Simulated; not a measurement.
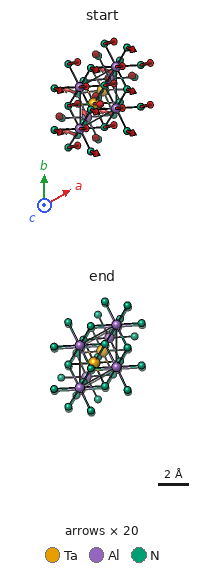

The structure of a crystal of Ta$_{2}$Al$_{3}$N$_{5}$ (a generated structure, set up in P1) (coarse preliminary run) before (top) and after (bottom) a relaxation, at one scale. The red arrows give the displacements (the part carried along by the change of the cell is left out), 20 times their true length.

The picture is a ball-and-stick view of the cell of the calculation, seen along the c axis.

Computed with DFT PBE, scalar-relativistic, plane waves, PAW.

Input
```yaml
crystal:
  lattice:
    - [-1.4202406844, 2.4783748189, -0.011734624]
    - [-2.8587476268, -0.010546029, -0.0406217599]
    - [-1.2458805247, 0.8666004755, 12.9819510591]
  atoms:
    - { symbol: Ta, position: [0.3832411987, 0.4077209285, 0.790982498] }
    - { symbol: Ta, position: [0.6317220696, 0.6164149641, 0.2037348981] }
    - { symbol: Al, position: [-0.00546444, -0.000309659, 0.002910729] }
    - { symbol: Al, position: [0.8112050975, 0.8017745979, 0.5902613746] }
    - { symbol: Al, position: [0.1897760413, 0.1800771637, 0.4100515056] }
    - { symbol: "N", position: [0.6738715379, 0.7067915211, 0.9207420792] }
    - { symbol: "N", position: [0.0974159967, 0.0973254648, 0.6795856377] }
    - { symbol: "N", position: [0.4990690446, 0.4993458978, 0.4928610438] }
    - { symbol: "N", position: [0.924856179, 0.8790999833, 0.3184437642] }
    - { symbol: "N", position: [0.2943072748, 0.311759138, 0.0904264698] }
basis:
  ecutwfc: 420
kpoints:
  mp_grid: { grid: [12, 12, 12] }
hamiltonian:
  xc: pbe
scf:
  occupations: { method: gaussian, width: 0.2 }
  lower_state_search: "off"
output:
  forces: true
  stress: true
  eigenvalues: true
relax:
  adjacent_minimum: "off"
  f_tol: 0.025
  max_steps: 60
  cell: { stress_tol: 0.25 }
```

Run as
```bash
dft run input.yaml --threads 4 --pin off --max-ram 8192MiB --backend cpu --events-out ev --progress --plain --runs-dir out
```

> Describe what moved and what it gained.

The run was cut off at its time limit before the relaxation converged, so the last structure is only a point on the way. After 2 geometry steps the energy has fallen by 54.0 meV per atom. Largest force component: 3.2 eV/Å at the start, 0.59 eV/Å at the end. The pressure goes from 7.55 to 0.89 GPa. N6 moves most relative to the cell: 0.096 Å along [3 −1 −1]. Largest moves by element: N 0.096 Å, Ta 0.085 Å, Al 0.064 Å. The drawn cell changes as follows: a 2.856 → 2.890 Å (+1.2 %), b 2.859 → 2.899 Å (+1.4 %), c 13.070 → 12.958 Å (−0.9 %), α 85.4° → 84.2°, β 84.2° → 84.0°; the volume changes by +1.5 %. Some distances before and after: Ta1–N6 2.382 → 2.253 Å, Ta1–N6 (another image) 2.354 → 2.252 Å, Ta2–N10 2.133 → 2.229 Å, Ta1–N7 2.177 → 2.258 Å. Among the angles between lasting bonds that change: Ta1–N6–Ta1 74.4° → 80.2°, Ta1–N6–Ta1 74.8° → 79.9°, Ta1–N6–Al3 167.3° → 171.3°. The space group stays P1 (No. 1). The run took 9.7 min on 4 threads of Intel(R) Xeon(R) Processor @ 2.50GHz (Skylake/Cascade Lake), with other jobs on the host, peak memory 2.4 GiB.
